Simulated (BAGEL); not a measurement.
**CHBrF2 (SMILES FC(F)Br): RI-MP2/aug-cc-pVDZ (density fitting with cc-pvqz-jkfit)**

What is the energy change on altering one bond length of CHBrF2 at RI-MP2/aug-cc-pVDZ (density fitting with cc-pvqz-jkfit)? 

The calculation is run with BAGEL 1.2.2.

18 further runs of the same task are left out: 6 that didn't finish, 12 set aside as unsound or not needed.

**1. The structure to begin with**

CHBrF2 has 5 atoms, charge 0, and is taken as a singlet. As SMILES, `FC(F)Br`. Geometry: relaxed at PBE0-D4/def2-TZVP.

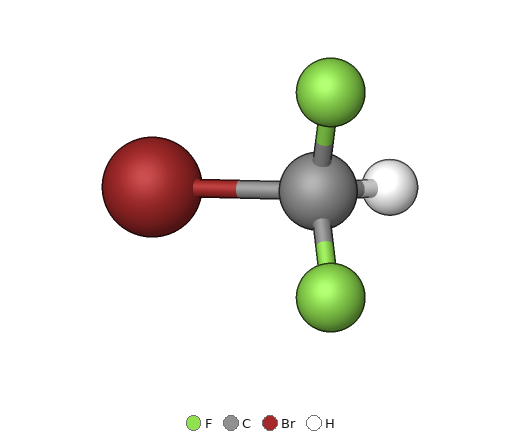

The structure, seen from a chosen angle (fluorine green, carbon grey, bromine red, hydrogen white).

**2. A single-point energy at RI-MP2/aug-cc-pVDZ (density fitting with cc-pvqz-jkfit)**

Input file job.json:

```json
{ "bagel": [

{
  "title": "molecule",
  "basis": "aug-cc-pvdz.json",
  "df_basis": "cc-pvqz-jkfit",
  "angstrom": true,
  "geometry": [
    { "atom": "F", "xyz": [       0.174340,      -0.623850,       1.201130 ] },
    { "atom": "C", "xyz": [       0.141760,       0.019230,       0.034970 ] },
    { "atom": "F", "xyz": [       0.707870,      -0.753840,      -0.890480 ] },
    { "atom": "Br", "xyz": [      -1.695370,       0.389750,      -0.456680 ] },
    { "atom": "H", "xyz": [       0.671400,       0.968700,       0.111060 ] }
  ]
},

{
  "title": "hf"
},

{
  "title": "mp2",
  "ncore": 12
}

]}
```

The basis set aug-cc-pVDZ is read from a file made from the Basis Set Exchange's data (not shown).

Started as:

```bash
$ BAGEL_NUM_THREADS=1 BAGEL job.json > job.out
```

The program printed:

```text
* using 1 threads per process

  ===============================================================
  ===============================================================

  *** Geometry ***

  { "atom" : "F", "xyz" : [      0.329455,     -1.178906,      2.269807 ] },
  { "atom" : "C", "xyz" : [      0.267888,      0.036339,      0.066084 ] },
  { "atom" : "F", "xyz" : [      1.337680,     -1.424551,     -1.682763 ] },
  { "atom" : "Br", "xyz" : [     -3.203785,      0.736521,     -0.863000 ] },
  { "atom" : "H", "xyz" : [      1.268762,      1.830578,      0.209873 ] },

  Number of auxiliary basis functions:      587

  Since a DF basis is specified, we compute 2- and 3-index integrals:
    o Being stored without compression. Storage requirement is 0.061 GB

  Number of basis functions:      114
  Number of electrons      :       60

    * METHOD: MOLECULE                             0.45

  *** RHF ***

  === Nuclear Repulsion ===
   258.8056377588

      * DIIS with orbital gradients will be used.

  === RHF iteration (aug-cc-pvdz.json) ===
      0      -2809.50252461          0.01371708           0.18
      1      -2809.64731737          0.01055571           0.17
      2      -2809.72999745          0.00140516           0.17
      3      -2809.73226213          0.00043626           0.18
      4      -2809.73240024          0.00010938           0.18
      5      -2809.73242382          0.00003824           0.18
      6      -2809.73242574          0.00000953           0.18
      7      -2809.73242589          0.00000311           0.18
      8      -2809.73242591          0.00000137           0.18
      9      -2809.73242591          0.00000059           0.17
     10      -2809.73242591          0.00000014           0.18
     11      -2809.73242591          0.00000005           0.18
     12      -2809.73242591          0.00000002           0.18
     13      -2809.73242591          0.00000001           0.18
    * SCF iteration converged.

    * Permanent dipole moment:
           (   -0.257451,    -0.564805,    -0.030591) a.u.

    * METHOD: HF                                   2.81

  *** RHF ***

  === Nuclear Repulsion ===
   258.8056377588

      * DIIS with orbital gradients will be used.

  === RHF iteration (aug-cc-pvdz.json) ===
      0      -2809.73242591          0.00000000           0.18
    * SCF iteration converged.

    * Permanent dipole moment:
           (   -0.257451,    -0.564805,    -0.030591) a.u.

  === DF-MP2 calculation ===

    * freezing 12 orbitals
    * 3-index integral transformation done
    * assembly done

      MP2 correlation energy:   -0.6881105894      0.14

      MP2 total energy:       -2810.4205365030

    * METHOD: MP2                                  0.52

  ===============================================================
```

It took 3.9 s on 1 thread of Arm Neoverse V1, shared host; peak memory 0.19 GiB.

**3. The distorted shape**

Input file input.json:

```json
{ "bagel" : [

{
  "title" : "molecule",
  "basis" : "aug-cc-pvdz.json",
  "df_basis" : "cc-pvqz-jkfit",
  "angstrom" : true,
  "geometry" : [
    { "atom" : "F", "xyz" : [   -0.108716,   -0.237314,    1.663856 ] },
    { "atom" : "C", "xyz" : [   -0.141296,    0.405766,    0.497696 ] },
    { "atom" : "F", "xyz" : [    0.707870,   -0.753840,   -0.890480 ] },
    { "atom" : "Br", "xyz" : [   -1.978426,    0.776286,    0.006046 ] },
    { "atom" : "H", "xyz" : [    0.388344,    1.355236,    0.573786 ] }
  ]
},
{
  "title" : "hf"
},
{
  "title" : "mp2",
  "ncore" : 12
}

]}
```

The basis set aug-cc-pVDZ is read from a file made from the Basis Set Exchange's data (not shown).

Started as:

```bash
$ BAGEL_NUM_THREADS=1 BAGEL input.json > input.out
```

The program printed:

```text
* using 1 threads per process

  ===============================================================
  ===============================================================

  *** Geometry ***

  { "atom" : "F", "xyz" : [     -0.205443,     -0.448458,      3.144232 ] },
  { "atom" : "C", "xyz" : [     -0.267011,      0.766787,      0.940509 ] },
  { "atom" : "F", "xyz" : [      1.337680,     -1.424551,     -1.682763 ] },
  { "atom" : "Br", "xyz" : [     -3.738683,      1.466968,      0.011425 ] },
  { "atom" : "H", "xyz" : [      0.733864,      2.561025,      1.084298 ] },

  Number of auxiliary basis functions:      587

  Since a DF basis is specified, we compute 2- and 3-index integrals:
    o Being stored without compression. Storage requirement is 0.061 GB

  Number of basis functions:      114
  Number of electrons      :       60

    * METHOD: MOLECULE                             0.45

  *** RHF ***

  === Nuclear Repulsion ===
   236.9497885703

      * DIIS with orbital gradients will be used.

  === RHF iteration (aug-cc-pvdz.json) ===
      0      -2809.22701968          0.01753305           0.19
      1      -2809.24556499          0.02167930           0.18
      2      -2809.59396214          0.00266159           0.18
      3      -2809.60117459          0.00137211           0.18
      4      -2809.60374928          0.00036921           0.18
      5      -2809.60409247          0.00018928           0.18
      6      -2809.60415779          0.00008032           0.18
      7      -2809.60416948          0.00002900           0.18
      8      -2809.60417010          0.00001912           0.18
      9      -2809.60417051          0.00000584           0.18
     10      -2809.60417057          0.00000301           0.18
     11      -2809.60417059          0.00000123           0.18
     12      -2809.60417059          0.00000069           0.18
     13      -2809.60417059          0.00000025           0.18
     14      -2809.60417059          0.00000011           0.18
     15      -2809.60417059          0.00000005           0.18
     16      -2809.60417059          0.00000003           0.18
     17      -2809.60417059          0.00000001           0.18
     18      -2809.60417059          0.00000001           0.18
    * SCF iteration converged.

    * Permanent dipole moment:
           (    0.705562,    -1.360058,    -0.891983) a.u.

    * METHOD: HF                                   3.75

  *** RHF ***

  === Nuclear Repulsion ===
   236.9497885703

      * DIIS with orbital gradients will be used.

  === RHF iteration (aug-cc-pvdz.json) ===
      0      -2809.60417059          0.00000000           0.17
    * SCF iteration converged.

    * Permanent dipole moment:
           (    0.705562,    -1.360058,    -0.891983) a.u.

  === DF-MP2 calculation ===

    * freezing 12 orbitals
    * 3-index integral transformation done
    * assembly done

      MP2 correlation energy:   -0.7231618439      0.14

      MP2 total energy:       -2810.3273324347

    * METHOD: MP2                                  0.51

  ===============================================================
```

Run time: 5.1 s. Hardware: 1 thread of Arm Neoverse V1, shared host; peak memory 0.19 GiB.

**4. Summary of results**

Level: RI-MP2/aug-cc-pVDZ (density fitting with cc-pvqz-jkfit), 12 core orbitals frozen.

| quantity | value |
| --- | --- |
| first shape: total energy | -2810.42054 Eh |
| first shape: correlation energy (12 core orbitals frozen) | -688.1 mEh |
| distorted shape: total energy | -2810.32733 Eh |
| distorted shape: correlation energy (12 core orbitals frozen) | -723.2 mEh |
| energy change with the C2–F3 bond stretched from 1.332 to 1.998 Å | 2.536 eV |

In words: One bond (distorted shape) is far stretched, which a spin-restricted single reference describes badly; perturbation theory on it can break down and give far too much correlation. With the C2–F3 bond stretched from 1.332 to 1.998 Å the energy rises by 2.54 eV (58 kcal/mol). The first shape isn't relaxed at this level, so the change isn't measured from a minimum. A restricted reference can't describe the breaking bond well at this length.
